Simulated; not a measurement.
**Molecular dynamics of NaTc₁₂ (part 1 of 2)**

NaTc₁₂ (defect cell, 13 atoms in the cell), computed with DFT PBE, scalar-relativistic, plane waves, PAW, no spin polarisation.

It belongs to a series of runs on one base structure; here: dynamics from the last frame of the run before. Figures and captions count atoms from 1; the log counts them from 0 in places.

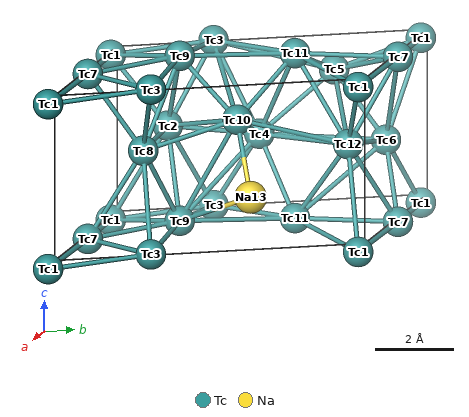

*The starting structure (ball-and-stick view of the cell of the calculation, seen slightly off an axis; atoms are numbered from 1 in the order of the input). An atom can appear more than once, as a periodic image.*

### Input
```yaml
accuracy: low
crystal:
  lattice:
    - [5.48, 0.0, 0.0]
    - [-4.11, 7.118729, 0.0]
    - [0.0, 0.0, 4.39496]
  atoms:
    - { symbol: Tc, position: [0.00466427, -0.01990129, -0.04856825] }
    - { symbol: Tc, position: [0.14453054, 0.19231873, 0.54229791] }
    - { symbol: Tc, position: [-0.00608057, 0.30934177, 0.00305487] }
    - { symbol: Tc, position: [0.17194248, 0.49277933, 0.470484] }
    - { symbol: Tc, position: [0.09101265, 0.71772605, -0.18706667] }
    - { symbol: Tc, position: [0.21704003, 0.91039796, 0.40355733] }
    - { symbol: Tc, position: [0.55113791, 0.01668746, -0.00460984] }
    - { symbol: Tc, position: [0.63279747, 0.2116415, 0.53458826] }
    - { symbol: Tc, position: [0.44581, 0.2915874, 0.04532237] }
    - { symbol: Tc, position: [0.61839223, 0.51181253, 0.68689537] }
    - { symbol: Tc, position: [0.43703978, 0.66142044, 0.02030561] }
    - { symbol: Tc, position: [0.67000983, 0.88012045, 0.51563999] }
    - { symbol: Na, position: [0.85919985, 0.60368783, 0.27867972] }
basis:
  ecutwfc: 600.0
kpoints:
  mp_grid: { grid: [3, 2, 3] }
hamiltonian:
  xc: pbe
scf:
  occupations: { method: fermi_dirac, width: 0.15 }
  lower_state_search: "off"
md:
  timestep: 2
  n_steps: 240
  ensemble: nvt_langevin
  temperature: 1680.0
  initial_velocities: maxwell_boltzmann
  seed: 717973
  friction: 0.02
```

Machine: 2 threads of INTEL XEON PLATINUM @ 2.10GHz (Emerald Rapids), 24 GiB of memory available, shared host.

Run as:
```bash
dft run input.yaml --threads 2 --pin off --max-ram 5120MiB --backend cpu --events-out ev --progress --plain --runs-dir out
```

### What the program printed
```
Warning: md: disabling space-group detection — thermal motion breaks the input geometry's symmetry, so no spatial operation reduces the k-mesh or symmetrises the density; time reversal is kept, so that k and −k are solved as one point where they differ and the mesh holds both, and exact exchange and, on two spinor components, a DFT+U term hold to it where the run has them: on two components no moment then forms, and a state that bears one, which a typed moment (crystal.atoms[].spin; refused beside efield: under a hybrid functional) reaches, can lie lower, under hf by electronvolts; crystal.symmetry.detect: false (a key that needs symmetry detection or time reversal refuses this as the deck is read) with time_reversal: false beside it drops time reversal too
band count auto-derived: 116 (N_el = 189.0; filled up to band 95; 114 by the electrons, moments and atoms)
Engine: dft, x86_64-unknown-linux-gnu
Pseudopotentials: kind: paw
Pseudopotential: Tc, paw, valence charge 15, recommended cutoff 500 eV (normal), Tc.paw
Pseudopotential: Na, paw, valence charge 9, recommended cutoff 420 eV (normal), Na.paw
Functional definition: PBE
  parameter kappa = 0.804
  parameter beta = 0.06672455060314922
  exchange = pbe_x(kappa = kappa, mu = beta*pi^2/3)
  correlation = pbe_c(beta = beta)
Crystal: 13 atoms, lattice volume = 171.450 Å³
Basis set: ecut = 600 eV, 5709 PW (Γ), exchange–correlation on 90×144×72 points (8 copies of the dense FFT grid, shifted against one another)
Bands: 116, of which v1, the nominal top of the filled ones, is band 95 counted from 1 (94 counted from 0)
Symmetry: 1 space group operations
k-points: 10 of 18 (time reversal used)
Non-local potential: Tc, projectors of the file, l = 0: 3, l = 1: 3, l = 2: 2, l = 3: 2
Non-local potential: Na, projectors of the file, l = 0: 3, l = 1: 2, l = 2: 1
PAW form: soft (Blöchl's): semilocal exchange-correlation on the pseudo side does not see the compensation charge
PAW one-centre angular grid: Tc, 590 points (default); XC on 64 Gauss nodes
PAW one-centre angular grid: Na, 110 points (default); XC on 64 Gauss nodes
Initial density: superposition of atomic densities (chi_scale 0.1, normalization cell, long waves kept (reshape's long-wave potential 0.05 eV rms))
Initial wavefunctions: pseudopotential atomic-orbital guess
Functional: x = pbe(κ = 0.804, μ = 0.2195149727645171), c = pbe(β = 0.06672455060314922)
SCF iter   1: F=—  HF=-66255.486047 eV  |F-HF|=—  |Δ(HF+E_count)|=         —  Δρ=8.06e-2  dr2=2.52e1  ethr=3.10e-3  ⟨swp⟩=5.0  Hψ=3609  notcnv=0
preconditioner: auto → Kerker (q_TF=auto, 2.773 Å⁻¹)  [metal: Δε(μ)=0.016 eV  Ē_g=6.815 eV  σ=0.150 eV  W_gap=0.03  n_scr=64 (ndim 8)  ℏωp=27.1 eV  f_vac=0.000  D(μ)=10.53/eV (n_scr^D=104)]
SCF iter   2: F=—  HF=-66253.230986 eV  |F-HF|=—  |Δ(HF+E_count)|=    2.26e0  Δρ=4.23e-2  dr2=7.12e0  ethr=3.10e-3  ⟨swp⟩=2.0  Hψ=1472  notcnv=0
SCF iter   3: F=—  HF=-66252.396335 eV  |F-HF|=—  |Δ(HF+E_count)|=   8.35e-1  Δρ=5.64e-3  dr2=5.56e-2  ethr=3.10e-3  ⟨swp⟩=3.0  Hψ=1749  notcnv=0
SCF iter   4: F=—  HF=-66252.386477 eV  |F-HF|=—  |Δ(HF+E_count)|=   9.86e-3  Δρ=1.45e-3  dr2=4.58e-3  ethr=2.94e-5  ⟨swp⟩=2.0  Hψ=2073  notcnv=0
SCF iter   5: F=—  HF=-66252.385227 eV  |F-HF|=—  |Δ(HF+E_count)|=   1.25e-3  Δρ=4.78e-4  dr2=6.51e-4  ethr=2.42e-6  ⟨swp⟩=2.0  Hψ=1937  notcnv=0
SCF iter   6: F=—  HF=-66252.385064 eV  |F-HF|=—  |Δ(HF+E_count)|=   1.62e-4  Δρ=1.39e-4  dr2=8.26e-5  ethr=3.45e-7  ⟨swp⟩=2.0  Hψ=1992  notcnv=0
SCF iter   7: F=—  HF=-66252.385040 eV  |F-HF|=—  |Δ(HF+E_count)|=   2.41e-5  Δρ=4.56e-5  dr2=5.27e-6  ethr=4.37e-8  ⟨swp⟩=2.0  Hψ=1604  notcnv=0
SCF iter   8: F=—  HF=-66252.384916 eV  |F-HF|=—  |Δ(HF+E_count)|=   1.24e-4  Δρ=1.28e-5  dr2=4.31e-7  ethr=2.79e-9  ⟨swp⟩=2.0  Hψ=1983  notcnv=0
SCF iter   9: F=—  HF=-66252.384916 eV  |F-HF|=—  |Δ(HF+E_count)|=   1.23e-7  Δρ=2.86e-6  dr2=2.67e-8  ethr=2.28e-10  ⟨swp⟩=2.0  Hψ=1996  notcnv=0
SCF iter  10: F=-66252.384916 eV  HF=-66252.384916 eV  |F-HF|=3.78e-10  |Δ(HF+E_count)|=   4.76e-9  Δρ=6.44e-7  dr2=8.52e-10  ethr=6.88e-12  ⟨swp⟩=4.0  Hψ=3561  notcnv=0
SCF 1 converged in 10 iterations: F = -66252.384916 eV  dr2 = 8.52e-10
  greatest PAW one-centre occupation: 1.005 electrons in one spin orbital (limit 2), on the Na atom at site 12 (counted from 0), in its partial waves of l = 1
md step     0: t =     0.00 fs  T =  1550.8 K  F+E_penalty+E_count = -66252.38491576 eV  E_kin = 2.605882 eV  (10 SCF iters)
Initial density: handed on by an earlier stage of this run
Initial wavefunctions: those handed on with the density
iter 1 solved again at ethr=3.84e-5 eV; its pass at ethr=3.10e-3 eV (dr2=7.25e-2 eV) is discarded
SCF iter   1: F=—  HF=-66252.346646 eV  |F-HF|=—  |Δ(HF+E_count)|=         —  Δρ=3.86e-3  dr2=7.28e-2  ethr=3.84e-5  ⟨swp⟩=1.1  Hψ=4935  notcnv=0
preconditioner: auto → Kerker (q_TF=auto, 2.773 Å⁻¹)  [metal: Δε(μ)=0.043 eV  Ē_g=6.521 eV  σ=0.150 eV  W_gap=0.07  n_scr=64 (ndim 8)  ℏωp=27.1 eV  f_vac=0.000  D(μ)=10.32/eV (n_scr^D=104)]
SCF iter   2: F=—  HF=-66252.341993 eV  |F-HF|=—  |Δ(HF+E_count)|=   4.65e-3  Δρ=2.08e-3  dr2=2.19e-2  ethr=3.84e-5  ⟨swp⟩=1.0  Hψ=1160  notcnv=0
SCF iter   3: F=—  HF=-66252.339709 eV  |F-HF|=—  |Δ(HF+E_count)|=   2.28e-3  Δρ=2.38e-4  dr2=1.72e-4  ethr=1.16e-5  ⟨swp⟩=1.0  Hψ=1160  notcnv=0
SCF iter   4: F=—  HF=-66252.339685 eV  |F-HF|=—  |Δ(HF+E_count)|=   2.35e-5  Δρ=6.10e-5  dr2=6.21e-6  ethr=9.11e-8  ⟨swp⟩=2.0  Hψ=1625  notcnv=0
SCF iter   5: F=—  HF=-66252.339548 eV  |F-HF|=—  |Δ(HF+E_count)|=   1.37e-4  Δρ=1.35e-5  dr2=3.81e-7  ethr=3.29e-9  ⟨swp⟩=2.0  Hψ=1988  notcnv=0
SCF iter   6: F=—  HF=-66252.339548 eV  |F-HF|=—  |Δ(HF+E_count)|=   7.86e-8  Δρ=3.94e-6  dr2=2.69e-8  ethr=2.02e-10  ⟨swp⟩=2.0  Hψ=1998  notcnv=0
SCF iter   7: F=-66252.339548 eV  HF=-66252.339548 eV  |F-HF|=2.91e-9  |Δ(HF+E_count)|=   5.50e-9  Δρ=1.48e-6  dr2=3.43e-9  ethr=6.88e-12  ⟨swp⟩=4.0  Hψ=3950  notcnv=0
SCF 2 converged in 7 iterations: F = -66252.339548 eV  dr2 = 3.43e-9
md step     1: t =     2.00 fs  T =  1557.3 K  F+E_penalty+E_count = -66252.33954818 eV  E_kin = 2.616937 eV  (7 SCF iters)
[... from here on the SCF iterations and repeated set-up lines of each step are left out, up to the last step ...]
md step     2: t =     4.00 fs  T =  1917.7 K  F+E_penalty+E_count = -66252.30019168 eV  E_kin = 3.222453 eV  (7 SCF iters)
md step     3: t =     6.00 fs  T =  1842.2 K  F+E_penalty+E_count = -66252.24176883 eV  E_kin = 3.095640 eV  (7 SCF iters)
md step     4: t =     8.00 fs  T =  1804.0 K  F+E_penalty+E_count = -66252.14454992 eV  E_kin = 3.031465 eV  (7 SCF iters)
md step     5: t =    10.00 fs  T =  1799.9 K  F+E_penalty+E_count = -66251.99114053 eV  E_kin = 3.024471 eV  (6 SCF iters)
md step     6: t =    12.00 fs  T =  1654.1 K  F+E_penalty+E_count = -66251.79472525 eV  E_kin = 2.779580 eV  (6 SCF iters)
md step     7: t =    14.00 fs  T =  1245.0 K  F+E_penalty+E_count = -66251.61265165 eV  E_kin = 2.092127 eV  (6 SCF iters)
md step     8: t =    16.00 fs  T =  1109.2 K  F+E_penalty+E_count = -66251.48616024 eV  E_kin = 1.863827 eV  (6 SCF iters)
md step     9: t =    18.00 fs  T =  1101.7 K  F+E_penalty+E_count = -66251.39427820 eV  E_kin = 1.851330 eV  (6 SCF iters)
md step    10: t =    20.00 fs  T =  1045.1 K  F+E_penalty+E_count = -66251.28771083 eV  E_kin = 1.756220 eV  (7 SCF iters)
md step    11: t =    22.00 fs  T =  1069.4 K  F+E_penalty+E_count = -66251.16285301 eV  E_kin = 1.796975 eV  (6 SCF iters)
md step    12: t =    24.00 fs  T =   798.8 K  F+E_penalty+E_count = -66251.08078588 eV  E_kin = 1.342243 eV  (6 SCF iters)
md step    13: t =    26.00 fs  T =   777.7 K  F+E_penalty+E_count = -66251.09223255 eV  E_kin = 1.306831 eV  (6 SCF iters)
md step    14: t =    28.00 fs  T =  1009.0 K  F+E_penalty+E_count = -66251.16141484 eV  E_kin = 1.695558 eV  (6 SCF iters)
md step    15: t =    30.00 fs  T =  1196.6 K  F+E_penalty+E_count = -66251.25458501 eV  E_kin = 2.010775 eV  (6 SCF iters)
md step    16: t =    32.00 fs  T =  1008.3 K  F+E_penalty+E_count = -66251.34302398 eV  E_kin = 1.694287 eV  (6 SCF iters)
md step    17: t =    34.00 fs  T =   845.5 K  F+E_penalty+E_count = -66251.41214251 eV  E_kin = 1.420806 eV  (6 SCF iters)
md step    18: t =    36.00 fs  T =   874.1 K  F+E_penalty+E_count = -66251.49745621 eV  E_kin = 1.468886 eV  (6 SCF iters)
md step    19: t =    38.00 fs  T =  1030.1 K  F+E_penalty+E_count = -66251.61481294 eV  E_kin = 1.731027 eV  (6 SCF iters)
md step    20: t =    40.00 fs  T =  1026.3 K  F+E_penalty+E_count = -66251.74123808 eV  E_kin = 1.724531 eV  (7 SCF iters)
md step    21: t =    42.00 fs  T =  1301.4 K  F+E_penalty+E_count = -66251.88509424 eV  E_kin = 2.186846 eV  (6 SCF iters)
md step    22: t =    44.00 fs  T =  1391.6 K  F+E_penalty+E_count = -66252.05072203 eV  E_kin = 2.338418 eV  (6 SCF iters)
md step    23: t =    46.00 fs  T =  1756.9 K  F+E_penalty+E_count = -66252.21063177 eV  E_kin = 2.952272 eV  (6 SCF iters)
md step    24: t =    48.00 fs  T =  1608.0 K  F+E_penalty+E_count = -66252.36439491 eV  E_kin = 2.701969 eV  (6 SCF iters)
md step    25: t =    50.00 fs  T =  1555.7 K  F+E_penalty+E_count = -66252.52857014 eV  E_kin = 2.614134 eV  (6 SCF iters)
md step    26: t =    52.00 fs  T =  1755.4 K  F+E_penalty+E_count = -66252.68362633 eV  E_kin = 2.949805 eV  (6 SCF iters)
md step    27: t =    54.00 fs  T =  1943.0 K  F+E_penalty+E_count = -66252.82054097 eV  E_kin = 3.265026 eV  (6 SCF iters)
md step    28: t =    56.00 fs  T =  1900.8 K  F+E_penalty+E_count = -66252.92862502 eV  E_kin = 3.194092 eV  (5 SCF iters)
md step    29: t =    58.00 fs  T =  1804.8 K  F+E_penalty+E_count = -66252.99752280 eV  E_kin = 3.032753 eV  (6 SCF iters)
md step    30: t =    60.00 fs  T =  1659.0 K  F+E_penalty+E_count = -66253.02523892 eV  E_kin = 2.787776 eV  (7 SCF iters)
md step    31: t =    62.00 fs  T =  1751.2 K  F+E_penalty+E_count = -66253.02016604 eV  E_kin = 2.942734 eV  (6 SCF iters)
md step    32: t =    64.00 fs  T =  1568.0 K  F+E_penalty+E_count = -66252.98422011 eV  E_kin = 2.634765 eV  (6 SCF iters)
md step    33: t =    66.00 fs  T =  1824.3 K  F+E_penalty+E_count = -66252.93566987 eV  E_kin = 3.065548 eV  (6 SCF iters)
md step    34: t =    68.00 fs  T =  2520.7 K  F+E_penalty+E_count = -66252.87257607 eV  E_kin = 4.235694 eV  (6 SCF iters)
md step    35: t =    70.00 fs  T =  2549.4 K  F+E_penalty+E_count = -66252.77943847 eV  E_kin = 4.283969 eV  (6 SCF iters)
md step    36: t =    72.00 fs  T =  2216.1 K  F+E_penalty+E_count = -66252.68961702 eV  E_kin = 3.723895 eV  (6 SCF iters)
md step    37: t =    74.00 fs  T =  2374.2 K  F+E_penalty+E_count = -66252.60422568 eV  E_kin = 3.989628 eV  (6 SCF iters)
md step    38: t =    76.00 fs  T =  2418.9 K  F+E_penalty+E_count = -66252.49919684 eV  E_kin = 4.064600 eV  (6 SCF iters)
md step    39: t =    78.00 fs  T =  2214.0 K  F+E_penalty+E_count = -66252.40065052 eV  E_kin = 3.720329 eV  (5 SCF iters)
md step    40: t =    80.00 fs  T =  2144.0 K  F+E_penalty+E_count = -66252.32728022 eV  E_kin = 3.602815 eV  (7 SCF iters)
md step    41: t =    82.00 fs  T =  2288.4 K  F+E_penalty+E_count = -66252.26779204 eV  E_kin = 3.845344 eV  (6 SCF iters)
md step    42: t =    84.00 fs  T =  2266.8 K  F+E_penalty+E_count = -66252.21447466 eV  E_kin = 3.809165 eV  (6 SCF iters)
md step    43: t =    86.00 fs  T =  2211.4 K  F+E_penalty+E_count = -66252.16891987 eV  E_kin = 3.716058 eV  (6 SCF iters)
md step    44: t =    88.00 fs  T =  2189.6 K  F+E_penalty+E_count = -66252.11639609 eV  E_kin = 3.679435 eV  (6 SCF iters)
md step    45: t =    90.00 fs  T =  2222.7 K  F+E_penalty+E_count = -66252.06146425 eV  E_kin = 3.734916 eV  (6 SCF iters)
md step    46: t =    92.00 fs  T =  2137.7 K  F+E_penalty+E_count = -66251.97686905 eV  E_kin = 3.592205 eV  (6 SCF iters)
md step    47: t =    94.00 fs  T =  2101.4 K  F+E_penalty+E_count = -66251.84457832 eV  E_kin = 3.531107 eV  (6 SCF iters)
md step    48: t =    96.00 fs  T =  1819.1 K  F+E_penalty+E_count = -66251.69253104 eV  E_kin = 3.056806 eV  (6 SCF iters)
md step    49: t =    98.00 fs  T =  1809.8 K  F+E_penalty+E_count = -66251.56057147 eV  E_kin = 3.041164 eV  (6 SCF iters)
md step    50: t =   100.00 fs  T =  1533.9 K  F+E_penalty+E_count = -66251.46566543 eV  E_kin = 2.577534 eV  (7 SCF iters)
md step    51: t =   102.00 fs  T =  1480.7 K  F+E_penalty+E_count = -66251.38917945 eV  E_kin = 2.488179 eV  (6 SCF iters)
md step    52: t =   104.00 fs  T =  1426.2 K  F+E_penalty+E_count = -66251.34372726 eV  E_kin = 2.396635 eV  (7 SCF iters)
md step    53: t =   106.00 fs  T =  1392.6 K  F+E_penalty+E_count = -66251.34687987 eV  E_kin = 2.340144 eV  (6 SCF iters)
md step    54: t =   108.00 fs  T =  1525.2 K  F+E_penalty+E_count = -66251.36581582 eV  E_kin = 2.562937 eV  (6 SCF iters)
md step    55: t =   110.00 fs  T =  1494.5 K  F+E_penalty+E_count = -66251.38515478 eV  E_kin = 2.511366 eV  (6 SCF iters)
md step    56: t =   112.00 fs  T =  1404.6 K  F+E_penalty+E_count = -66251.40843984 eV  E_kin = 2.360205 eV  (6 SCF iters)
md step    57: t =   114.00 fs  T =  1470.5 K  F+E_penalty+E_count = -66251.42738646 eV  E_kin = 2.471061 eV  (6 SCF iters)
md step    58: t =   116.00 fs  T =  1511.8 K  F+E_penalty+E_count = -66251.45019089 eV  E_kin = 2.540353 eV  (6 SCF iters)
md step    59: t =   118.00 fs  T =  1325.9 K  F+E_penalty+E_count = -66251.49240456 eV  E_kin = 2.228005 eV  (6 SCF iters)
md step    60: t =   120.00 fs  T =  1367.9 K  F+E_penalty+E_count = -66251.53412433 eV  E_kin = 2.298593 eV  (7 SCF iters)
md step    61: t =   122.00 fs  T =  1412.3 K  F+E_penalty+E_count = -66251.56240396 eV  E_kin = 2.373243 eV  (6 SCF iters)
md step    62: t =   124.00 fs  T =  1410.3 K  F+E_penalty+E_count = -66251.57878286 eV  E_kin = 2.369763 eV  (6 SCF iters)
md step    63: t =   126.00 fs  T =  1414.0 K  F+E_penalty+E_count = -66251.59147693 eV  E_kin = 2.376025 eV  (6 SCF iters)
md step    64: t =   128.00 fs  T =  1352.2 K  F+E_penalty+E_count = -66251.62002561 eV  E_kin = 2.272186 eV  (6 SCF iters)
md step    65: t =   130.00 fs  T =  1172.9 K  F+E_penalty+E_count = -66251.66763785 eV  E_kin = 1.970916 eV  (6 SCF iters)
md step    66: t =   132.00 fs  T =  1332.2 K  F+E_penalty+E_count = -66251.73062763 eV  E_kin = 2.238535 eV  (6 SCF iters)
md step    67: t =   134.00 fs  T =  1477.1 K  F+E_penalty+E_count = -66251.79842881 eV  E_kin = 2.482097 eV  (6 SCF iters)
md step    68: t =   136.00 fs  T =  1491.0 K  F+E_penalty+E_count = -66251.86991405 eV  E_kin = 2.505528 eV  (6 SCF iters)
md step    69: t =   138.00 fs  T =  1705.5 K  F+E_penalty+E_count = -66251.96227431 eV  E_kin = 2.865879 eV  (6 SCF iters)
md step    70: t =   140.00 fs  T =  2092.3 K  F+E_penalty+E_count = -66252.07606339 eV  E_kin = 3.515890 eV  (7 SCF iters)
md step    71: t =   142.00 fs  T =  2166.2 K  F+E_penalty+E_count = -66252.17040221 eV  E_kin = 3.640096 eV  (6 SCF iters)
md step    72: t =   144.00 fs  T =  2255.0 K  F+E_penalty+E_count = -66252.24679527 eV  E_kin = 3.789317 eV  (6 SCF iters)
md step    73: t =   146.00 fs  T =  2259.8 K  F+E_penalty+E_count = -66252.29942682 eV  E_kin = 3.797356 eV  (6 SCF iters)
md step    74: t =   148.00 fs  T =  2241.8 K  F+E_penalty+E_count = -66252.30905996 eV  E_kin = 3.767145 eV  (6 SCF iters)
md step    75: t =   150.00 fs  T =  2044.3 K  F+E_penalty+E_count = -66252.28427907 eV  E_kin = 3.435160 eV  (6 SCF iters)
md step    76: t =   152.00 fs  T =  1967.2 K  F+E_penalty+E_count = -66252.23383602 eV  E_kin = 3.305707 eV  (6 SCF iters)
md step    77: t =   154.00 fs  T =  1818.0 K  F+E_penalty+E_count = -66252.16173006 eV  E_kin = 3.054944 eV  (6 SCF iters)
md step    78: t =   156.00 fs  T =  1740.6 K  F+E_penalty+E_count = -66252.07762161 eV  E_kin = 2.924878 eV  (5 SCF iters)
md step    79: t =   158.00 fs  T =  1618.0 K  F+E_penalty+E_count = -66251.99906124 eV  E_kin = 2.718866 eV  (6 SCF iters)
md step    80: t =   160.00 fs  T =  1660.2 K  F+E_penalty+E_count = -66251.91954291 eV  E_kin = 2.789835 eV  (7 SCF iters)
md step    81: t =   162.00 fs  T =  1594.4 K  F+E_penalty+E_count = -66251.83361774 eV  E_kin = 2.679258 eV  (6 SCF iters)
md step    82: t =   164.00 fs  T =  1286.2 K  F+E_penalty+E_count = -66251.75427645 eV  E_kin = 2.161255 eV  (6 SCF iters)
md step    83: t =   166.00 fs  T =  1142.3 K  F+E_penalty+E_count = -66251.69069400 eV  E_kin = 1.919541 eV  (6 SCF iters)
md step    84: t =   168.00 fs  T =  1087.0 K  F+E_penalty+E_count = -66251.65573331 eV  E_kin = 1.826527 eV  (6 SCF iters)
md step    85: t =   170.00 fs  T =  1295.2 K  F+E_penalty+E_count = -66251.65038112 eV  E_kin = 2.176376 eV  (7 SCF iters)
md step    86: t =   172.00 fs  T =  1362.9 K  F+E_penalty+E_count = -66251.66312257 eV  E_kin = 2.290233 eV  (6 SCF iters)
md step    87: t =   174.00 fs  T =  1374.8 K  F+E_penalty+E_count = -66251.69554736 eV  E_kin = 2.310268 eV  (6 SCF iters)
md step    88: t =   176.00 fs  T =  1247.3 K  F+E_penalty+E_count = -66251.74610816 eV  E_kin = 2.095979 eV  (6 SCF iters)
md step    89: t =   178.00 fs  T =  1208.3 K  F+E_penalty+E_count = -66251.80153605 eV  E_kin = 2.030428 eV  (6 SCF iters)
md step    90: t =   180.00 fs  T =  1334.9 K  F+E_penalty+E_count = -66251.85089016 eV  E_kin = 2.243203 eV  (7 SCF iters)
md step    91: t =   182.00 fs  T =  1403.8 K  F+E_penalty+E_count = -66251.88708556 eV  E_kin = 2.358938 eV  (6 SCF iters)
```

The PBE dynamics run behind this (13 atoms in its input) took 32 min on 2 threads of Intel Xeon Platinum 8581C (Emerald Rapids). The machine was shared, so the time is rough. The program was a development build.
